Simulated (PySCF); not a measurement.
## Electronic structure of C7H13FO (SMILES CC(C)C(C)(C)C(=O)F) in real space

Input file:

```
{"job": {"kind": "nmr", "xc": "PBE0", "basis": "pcSseg-1"}, "charge": 0, "multiplicity": 1}
C     -1.421571    -1.305061     0.408048
C     -0.911340     0.115105     0.176828
C     -1.529354     0.680872    -1.102498
C      0.639209     0.210354     0.147930
C      1.246982    -0.290622     1.469364
C      1.276739    -0.528336    -1.029330
C      1.010005     1.664990     0.040421
O      1.674545     2.227569    -0.755819
F      0.486747     2.392428     1.078522
H     -2.509152    -1.295132     0.413588
H     -1.098393    -1.973639    -0.385260
H     -1.086386    -1.701517     1.362018
H     -1.249435     0.730920     1.017692
H     -1.342295     0.023762    -1.947898
H     -2.606213     0.773357    -0.980943
H     -1.129073     1.665814    -1.333413
H      0.739343     0.152280     2.322973
H      1.165274    -1.371881     1.529562
H      2.302134    -0.028156     1.521057
H      1.003256    -1.578953    -1.014495
H      0.968866    -0.090660    -1.974272
H      2.359702    -0.454108    -0.964924
```

Run with:

```sh
OMP_NUM_THREADS=1 python probes_run.py task.json out
```

Geometry: GFN2-xTB.

Level of theory: PBE0/pcSseg-1, SCF density, gas phase, non-relativistic (PySCF).

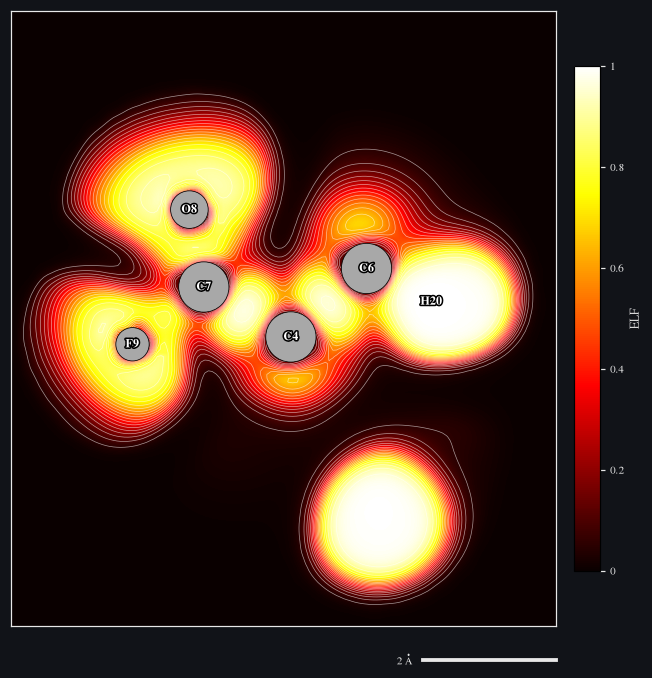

Figure 1. ELF on the plane of atoms C4, C7 and O8. Grey discs cover the atomic cores.

What do the fields say about this system?

Answer. The section cuts through C, O, F and H sites.
C–O (1.18 Å): the ELF peaks at about 0.85 between the atoms: a short, multiple covalent bond.
C–F (1.37 Å): the ELF peaks at about 0.80 between the atoms; a shared but strongly polarised pair.
C–C (1.50 Å): the ELF peaks at about 0.95 between the atoms: a shared electron pair.
C–H (1.09 Å): the ELF climbs to about 1 towards the hydrogen, as it does in any bond to H (an ordinary covalent bond to hydrogen).
C–C (1.53 Å): the ELF peaks at about 0.95 between the atoms; a shared electron pair.
The ELF also peaks beside F9 and O8, away from the bonds: lone-pair regions.

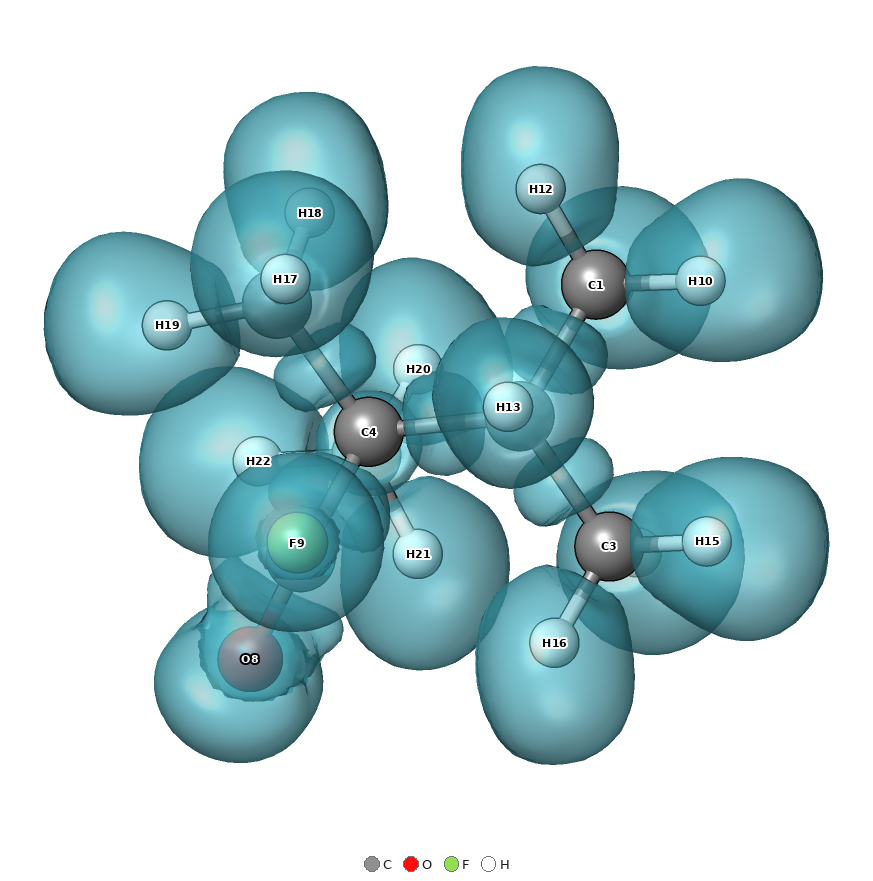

Figure 2. Isosurface of the ELF at 0.75 (cyan), seen across its widest extent. Only the valence region is drawn (cores and ρ < 0.01 e/Å³ removed).

What do the ELF domains correspond to?

Answer. At this value the surface marks out six regions between bonded C–C atoms (shared pairs), 13 regions around hydrogen nuclei, one region on F in which the atom's valence shell and bonds are merged and one region on O in which the atom's valence shell and bonds are merged.

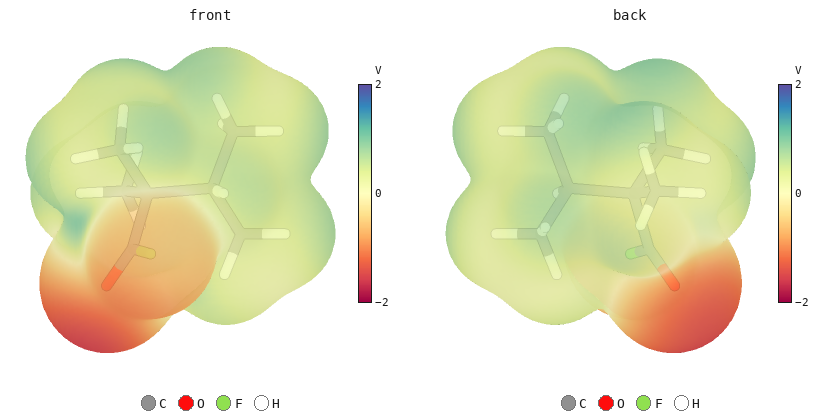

Figure 3. The molecular electrostatic potential painted on the density surface at 0.002 e/bohr³, seen from the front and from behind; red is negative and blue positive.

Where is the surface potential most negative and most positive?

Answer. The most negative region (about −1.5 V) lies over O8, the most positive (about +0.9 V) over C7, H18 and H20. O8 is a likely acceptor of a hydrogen bond.

Run time: the PBE0/pcSseg-1 NMR shielding run behind this (22 atoms in its input) took 2.4 min (wall time) on one thread (processor not recorded).
